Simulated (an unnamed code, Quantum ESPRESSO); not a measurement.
## GaSb (001), zinc blende: biaxial strain and the free axis

A thin film takes the in-plane lattice of its substrate and is free along the normal. How do the free axis and the stress follow the misfit? The strained cell has c along the film normal; unstrained it is a = 4.3219 Å, b = 4.3219 Å, c = 6.1121 Å, α = 90.00°, β = 90.00°, γ = 90.00°, with 4 atoms.

Calculated with the unnamed code, PBEsol, PAW files of the set soft_1, cutoff 600 eV, Fermi–Dirac smearing 0.02 eV, k-mesh 7×7×5, no spin polarisation, no spin-orbit coupling.

Relaxed positions at 0 %:

```
atom       x       y       z
  Sb  0.5000  0.0000  0.7500
  Sb  0.0000  0.5000  0.2500
  Ga  0.0000  0.0000  0.0000
  Ga  0.5000  0.5000  0.5000
```

| ε∥ (%) | a (Å) | c (Å) | ε⊥ (%) | σ (GPa, tension positive) |
| --- | --- | --- | --- | --- |
| −3 | 4.1922 | 6.2668 | 2.531 | −2.92 |
| −2 | 4.2355 | 6.2131 | 1.652 | −1.90 |
| 0 | 4.3219 | 6.1050 | −0.116 | −0.09 |
| 1 | 4.3651 | 6.0494 | −1.025 | 0.68 |
| 2 | 4.4083 | 5.9924 | −1.959 | 1.44 |
| 3 | 4.4516 | 5.9345 | −2.906 | 2.14 |

**Question.** Fit both responses and give the free strain and the stress at −1 %, a row left out above.

Least squares with y = y0 + y1 ε + y2 ε² (ε in %) gives ε⊥ = −0.117 + (−0.9049) ε + (−0.0081) ε² and σ = −0.11 + (0.840) ε + (−0.031) ε² GPa. The linear terms put the ratio of free to applied strain at −0.905 and the biaxial modulus at 84 GPa.

At −1 % the free strain comes out as 0.780 %. The run itself gives 0.778 %, so the estimate misses by 0.002 %; the fitted rows themselves lie up to 0.009 % off the law.

The stress comes out as −0.98 GPa. The run itself gives −0.95 GPa, so the estimate misses by 0.03 GPa; the fitted rows themselves lie up to 0.02 GPa off the law.

For a cubic crystal strained in (001), ε⊥/ε∥ = −R with R = 2C12/C11, the modulus is C11 + C12 − 2C12²/C11 = C11(1 + R/2 − R²/2), so C11 = 81 GPa and C12 = 36 GPa.

The negative ε² term means that the crystal stiffens in compression and softens in tension.

The same fit over all rows at other levels or in other programs gives the strain ratio = −0.899 with PBEsol (Quantum ESPRESSO, GBRV), −0.906 with PBEsol (Quantum ESPRESSO, PseudoDojo) and −0.913 with LDA (Quantum ESPRESSO, GBRV).

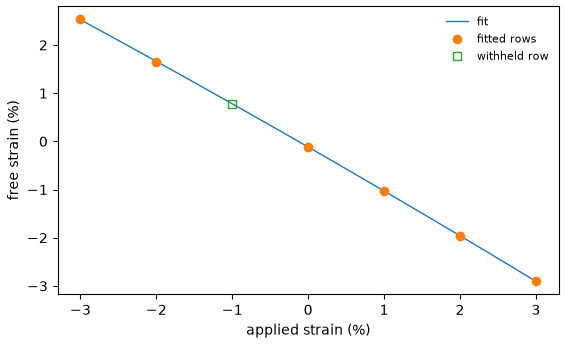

The fitted law, the rows behind it and the withheld row.

Measured cost of this study's runs, whether or not they are used above (GaSb), on shared hosts:

| program | run | level | atoms | k-mesh | cutoff | hardware | runs | wall time |
| --- | --- | --- | --- | --- | --- | --- | --- | --- |
| unnamed code | cell relaxation | PBEsol | 2 | 8×8×8 | 600 eV | 8 threads of Arm Neoverse V1 | 1 | 3.9 s |
| unnamed code | cell relaxation | PBEsol | 4 | 7×7×5 | 600 eV | 8 threads of Arm Neoverse V1 | 1 | 9.4 s |
| unnamed code | cell relaxation and bands | PBEsol | 4 | 7×7×5 | 600 eV | 8 threads of Arm Neoverse V1 | 6 | 15 to 17 s each |

[Logs are printed without paths, hosts, clocks, repeated set-up lines and the standing remarks that a program may print on its own settings, such as how far it seeks lower states.]

[This study's Quantum ESPRESSO runs used version 7.5.]
